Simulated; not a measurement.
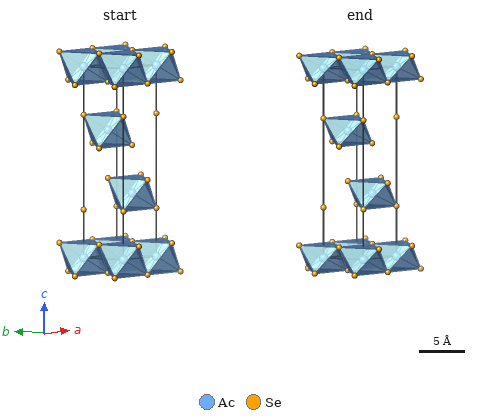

The structure of crystalline AcSe2 (built on the CdCl2 type) (coarse preliminary run) before (left) and after (right) a relaxation, at one scale.

A polyhedral model of the conventional cell (3 times the calculation's cell), seen from a free direction. Lengths and directions refer to the drawn axes.

The calculation used DFT PBE, scalar-relativistic, plane waves, PAW.

Input
```yaml
crystal:
  lattice:
    - [2.3702803373, 1.3684819908, 7.1662501626]
    - [-2.3702803373, 1.3684819908, 7.1662501626]
    - [0.0, -2.7369639816, 7.1662501626]
  atoms:
    - { symbol: Ac, position: [0.0, 0.0, 0.0] }
    - { symbol: Se, position: [0.252, 0.252, 0.252] }
    - { symbol: Se, position: [0.748, 0.748, 0.748] }
basis:
  ecutwfc: 600
  ecutrho_ratio: 5
kpoints:
  mp_grid: { grid: [6, 6, 6] }
hamiltonian:
  xc: pbe
scf:
  occupations: { method: gaussian, width: 0.05 }
output:
  forces: true
  stress: true
  eigenvalues: true
relax:
  f_tol: 0.04
  max_steps: 40
  cell: { stress_tol: 0.4, fix: [volume] }
```

> Describe what moved and what it gained.

After 2 accepted moves (3 points after the start) the energy has fallen by 86.4 meV per atom. Largest force component: 0.89 eV/Å at the start, 0.027 eV/Å at the end. Pressure: −3.60 GPa at the start and −0.31 GPa at the end. At 1 point the geometry stayed and the basis and grid were re-selected for the new cell (energy shift of less than 0.05 meV per atom at most each time). The largest moves relative to the cell, 0.28 Å, are those of Se2 and Se3. Se2 goes along +c. Ac stays in place. The drawn cell changes at constant volume: a = b 4.741 → 4.759 Å (+0.4 %), c 21.499 → 21.330 Å (−0.8 %). Near-neighbour distances that change, for instance: Ac1–Se2 3.248 → 3.108 Å. Bond angles that change, for instance: Se2–Ac1–Se2 93.7° → 99.9°, Se2–Ac1–Se3 86.3° → 80.1°, Ac1–Se3–Ac1 93.7° → 99.9°. The space group stays R-3m (No. 166).

The PBE fixed-volume relaxation behind this (3 atoms in its input) needed 67 s of wall time on 2 threads (processor not recorded). The program was a development build.
